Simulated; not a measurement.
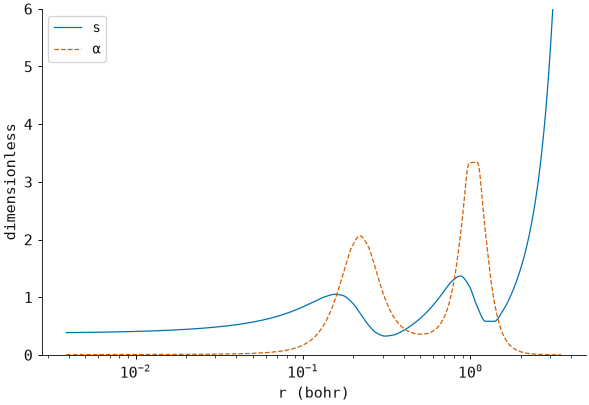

Al⁴⁺ (Z = 13, 9 electrons) in the configuration [He] 2s2 2p3 3s2 (high spin). All numbers are computed, not measured: non-relativistic Kohn-Sham, AM05, spin-polarised, spherical densities, point nucleus (the in-house radial solver).

The plot shows the reduced density gradient s and the kinetic indicator α = (τ − τW)/τunif, the ingredients of GGAs and meta-GGAs.

Describe it and give its main numbers.

Answer. s starts near 0.39 at the inner end, has maxima between the shells at r = 0.16 bohr (1.05) and 0.87 bohr (1.37), and grows in the tail, to 9.6 at 3.5 bohr (off the top of the plot). α peaks at r = 0.22 bohr (2.1) and 1.1 bohr (3.3), where shells overlap, and is small where one s orbital dominates.

Time and hardware: the run behind this took 0.1 s of wall time on one thread (processor not recorded).
